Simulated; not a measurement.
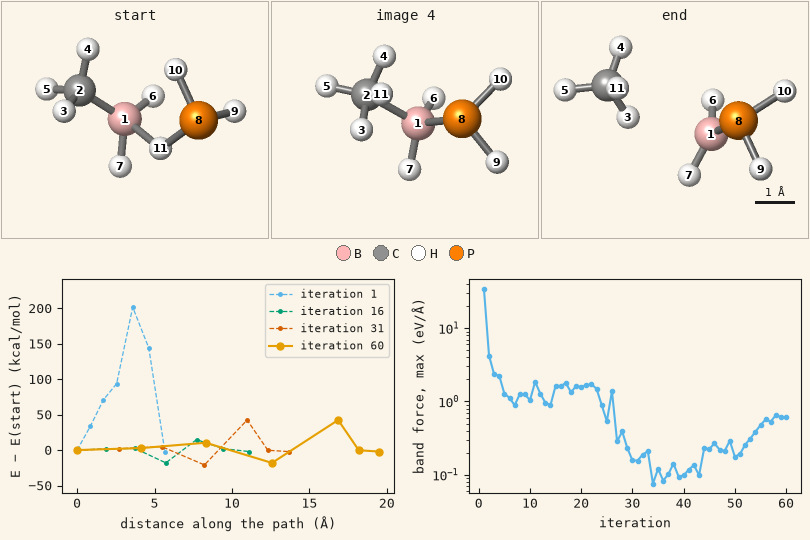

A nudged-elastic-band calculation for CH8BP. Images are numbered from 0 (start) to 6 (end). The plot follows the band through its iterations. A ball-and-stick model, seen from a free direction.

All numbers below come from RKS LDA/def2-SVP. Settings: 5 movable images; climbing image; force threshold 0.05 eV/Å; iteration limit 60; starting path through a guess of the saddle point.

### Did the band converge, and can the barrier be trusted?

The result isn't final. The band hadn't converged when the run stopped after 60 iterations. The largest component of the band force went from 35 to 0.61 eV/Å. The barrier read from it is provisional, though the highest image hardly moved in the last two iterations. The first iteration put the highest image at 201.6 kcal/mol. Relative to the start the highest point is image 4 at +42.4 kcal/mol and the end lies at −2.1 kcal/mol, but the profile dips to −18.2 kcal/mol at image 3 on the way, so there may be more than one step; on an unconverged band the side maxima are provisional.

Cost: the LDA/def2-SVP path search behind this (11 atoms in its input) lasted 5.9 min of wall time on 2 threads of Arm Neoverse N1, with a peak memory of 0.12 GiB. The host was shared, so the time is rough. The program was a development build.
